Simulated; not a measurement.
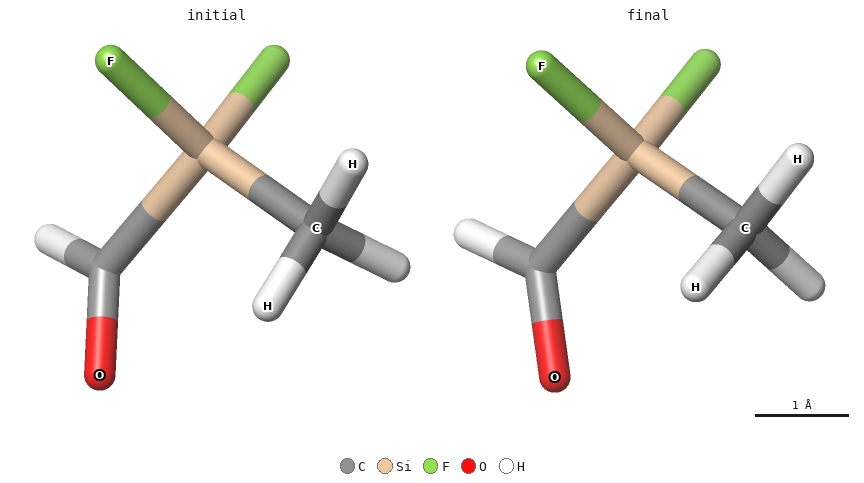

The structure of C2H4F2OSi before (left) and after (right) a relaxation, at one scale.

Style: stick. Shown from a free direction.

The start comes from PBE-D4/def2-SVP.

Computed with an electronic-structure code, RKS PBE0-D4/def2-TZVP.

The input:
```yaml
crystal:
  periodic: [false, false, false]
  atoms:
    - {symbol: C, position_ang: [-0.726000, -0.892823, 0.881397]}
    - {symbol: Si, position_ang: [0.451721, -0.333743, -0.434486]}
    - {symbol: F, position_ang: [1.991634, -0.736291, -0.056035]}
    - {symbol: F, position_ang: [0.144561, -1.029028, -1.882405]}
    - {symbol: C, position_ang: [0.400322, 1.584802, -0.645578]}
    - {symbol: O, position_ang: [-0.100760, 2.265044, 0.235550]}
    - {symbol: H, position_ang: [-0.663545, -0.189838, 1.736744]}
    - {symbol: H, position_ang: [-1.768667, -0.878100, 0.504780]}
    - {symbol: H, position_ang: [-0.490331, -1.916284, 1.234195]}
    - {symbol: H, position_ang: [0.844165, 2.075161, -1.571363]}
basis:
  gaussian: {orbitals: def2-TZVP}
hamiltonian: {xc: pbe0, dispersion: d4}
relax: {f_tol: 0.005, max_steps: 150}
```

Run as
```bash
dft run in.yaml --threads 4 --pin off --events-out ev --progress --plain --max-ram 10444MiB
```

Q: Summarise the run.

A: After 16 accepted moves (21 points after the start) the energy has fallen by 0.114 eV. Largest force component: 1.3 eV/Å at the start, 0.0043 eV/Å at the end. The line search rejected the trial steps at points 7, 8, 14, 16, 18 of the run, counted from 0. The forces were under the threshold at step 13 (counted from 0), but the run went on from there. O6 moves most after the best rigid fit: 0.39 Å. Largest moves by element: O 0.39 Å, H 0.32 Å, F 0.08 Å, C 0.05 Å, Si 0.03 Å. Among the contacts that change: Si2–F3 1.636 → 1.591 Å, C5–H10 1.138 → 1.115 Å, C1–Si2 1.852 → 1.833 Å, Si2–C5 1.931 → 1.914 Å.

The PBE0-D4/def2-TZVP relaxation behind this (10 atoms in its input) took 85 s of wall time on 4 threads of Arm Neoverse V1. The host was shared with other jobs. The program was a development build.
